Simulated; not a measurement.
ClH3S2Si (SMILES S[SiH](S)Cl)

Input file:

```
crystal:
  periodic: [false, false, false]
  atoms:
    - { symbol: S, position_ang: [-0.6991, 1.2526, -1.4159] }
    - { symbol: Si, position_ang: [-0.0123, 0.0734, 0.1538] }
    - { symbol: S, position_ang: [1.8718, -0.7016, -0.3827] }
    - { symbol: Cl, position_ang: [-1.2286, -1.4624, 0.4651] }
    - { symbol: H, position_ang: [-1.9771, 1.4442, -0.9427] }
    - { symbol: H, position_ang: [0.0797, 0.874, 1.4091] }
    - { symbol: H, position_ang: [2.0269, -1.5481, 0.6677] }
basis:
  gaussian: { orbitals: cc-pVDZ }
hamiltonian:
  xc: pbe
  dispersion: d4
relax:
  f_tol: 0.015
  max_steps: 40
output:
  orbitals: {}
```

Run with:

```sh
dft run input.yaml --threads 1 --pin off --max-ram 2048MiB --backend cpu --events-out ev --progress --plain --runs-dir out
```

The fields are those of the relaxed geometry.

Level of theory: RKS PBE-D4/cc-pVDZ.

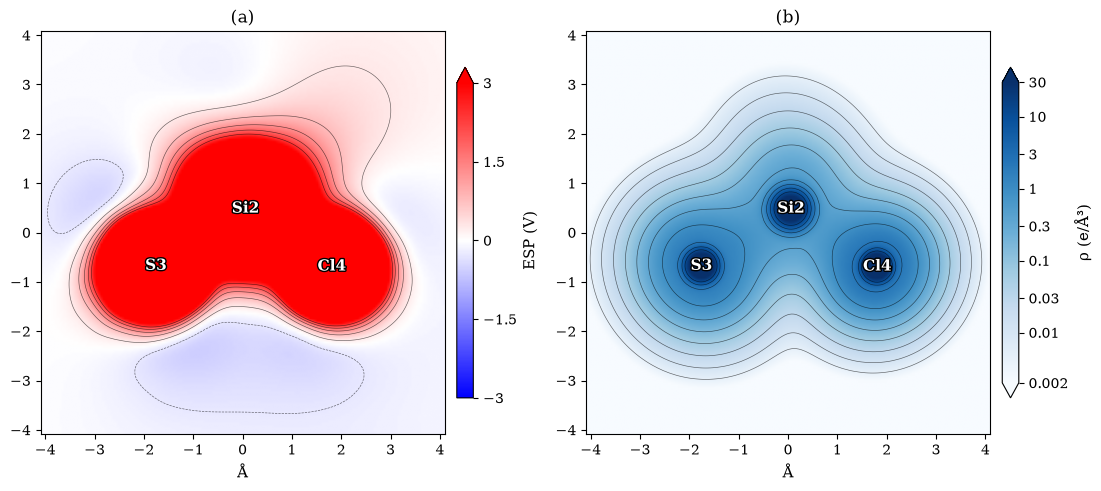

Figure 1. (a) electrostatic potential; (b) electron density on the plane of atoms S3, Si2 and Cl4.

**What do the fields say about this system?**

The plane passes through Si, S and Cl nuclei. Si–Cl (2.11 Å): ρ at the midpoint is about 0.79 e/Å³. Si–S (2.16 Å): ρ is about 0.79 e/Å³ halfway. In this plane, outside the dense part of the molecule, the potential is most negative (−0.6 V) near S3.

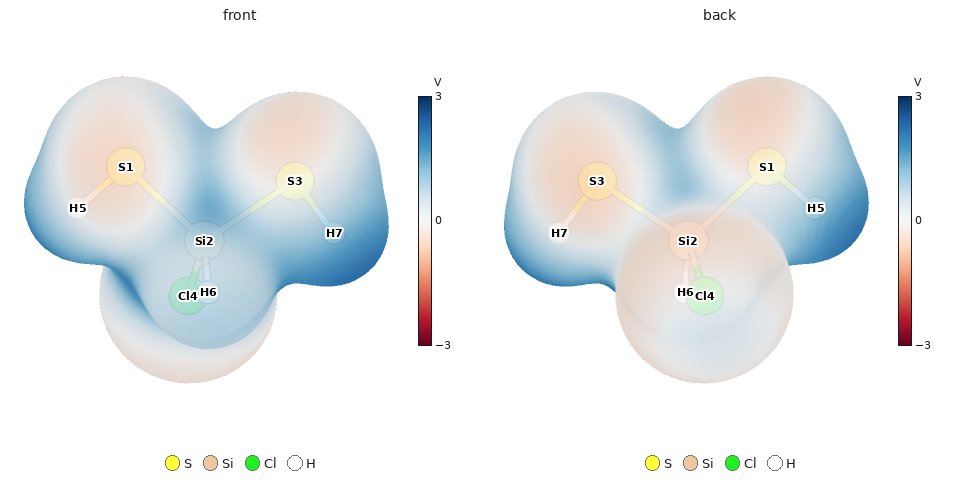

Figure 2. The molecular electrostatic potential painted on the density surface at 0.004 e/bohr³, seen from the front and from behind; red is negative and blue positive.

**Where is the surface potential most negative and most positive?**

The most negative region (about −0.6 V, or −14 kcal/mol for a unit charge) lies over S1 and S3, the most positive (about +2.2 V, or +51 kcal/mol for a unit charge) over H5 and H7. Cl4 shows a σ-hole: about +0.3 V, or +7 kcal/mol for a unit charge at the tip opposite its bond, against about −0.3 V on its flanks.

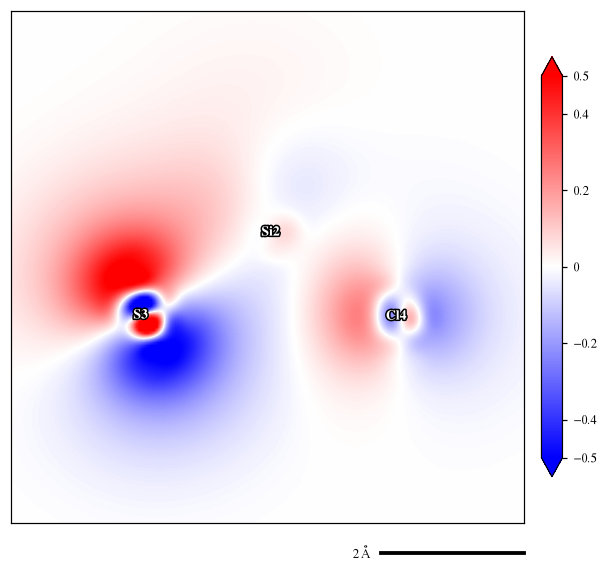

Figure 3. The HOMO−1 on the plane of atoms S3, Si2 and Cl4 (values in Å⁻³ᐟ²; the overall sign is arbitrary).

**Describe this orbital and give its energy.**

By Hirshfeld shares it lies mainly on S3 (about 65 %), S1 (about 15 %) and Cl4 (about 5 %). Its energy is −6.65 eV.

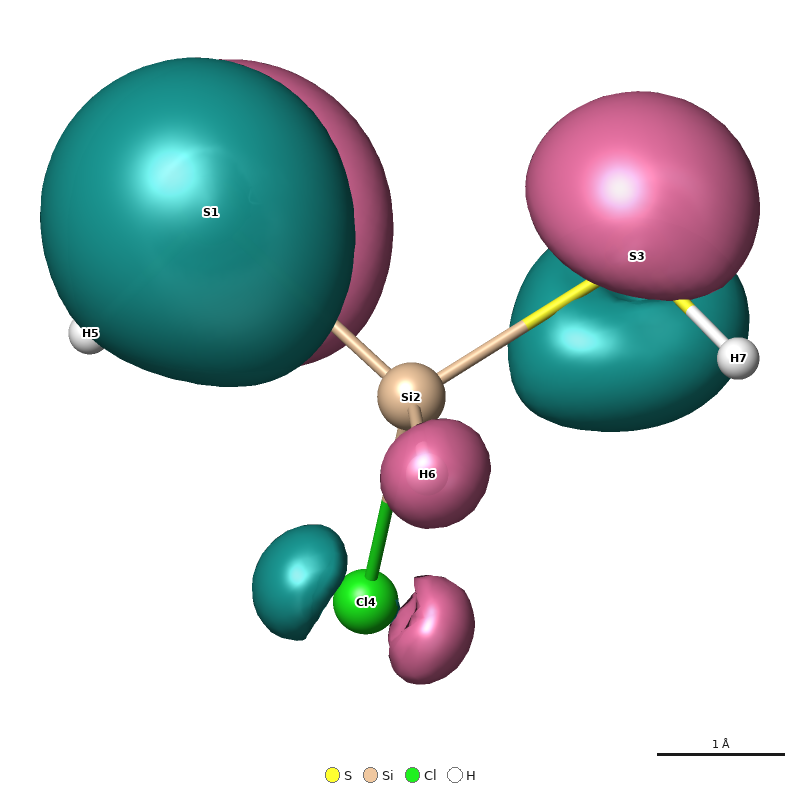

Figure 4. The HOMO at ±0.1 Å⁻³ᐟ² (teal and pink are the two phases), seen at a tilt.

**Describe this orbital and give its energy.**

It lies mainly on S1 (about 65 %) and S3 (about 20 %). Its energy is −6.53 eV.

The PBE-D4/cc-pVDZ relaxation behind this (7 atoms in its input) took 85 s on one thread (processor not recorded). The program was a development build.
